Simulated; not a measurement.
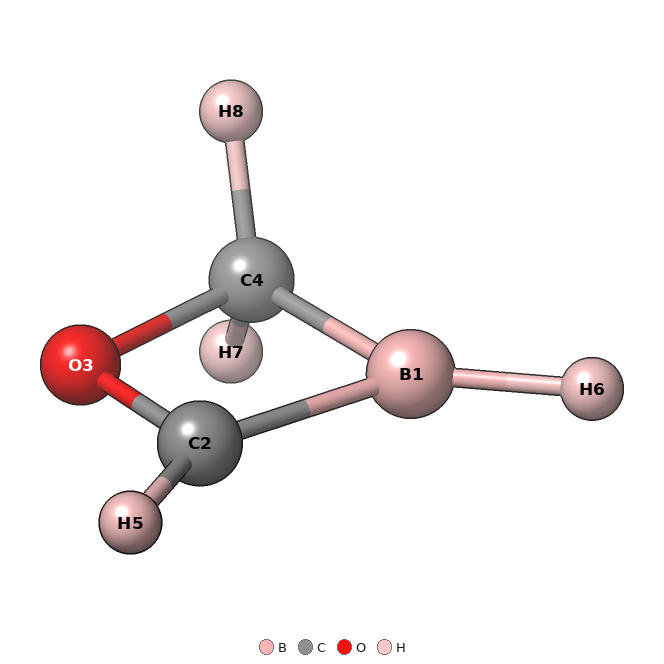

Depth is shown by fading: the farther an atom, the more it takes the colour of the background. State: charge +1, singlet. Computed geometry: PBE-D4/def2-SVP optimisation. No frequency run is at hand to confirm it as a minimum.

> How is the 4-membered ring B1–C2–O3–C4 puckered?

It is planar. The Cremer–Pople amplitude Q is 0.00 Å.

> Give the torsion angles round the ring, beginning with the bond from its second to its third atom.

0°, 0°, 0°, 0°.

Time and hardware: the run behind this (8 atoms in its input) took 19 s of wall time on 2 threads of Intel Xeon Platinum 8259CL. The host was shared, so the time is rough. The program was a development build.
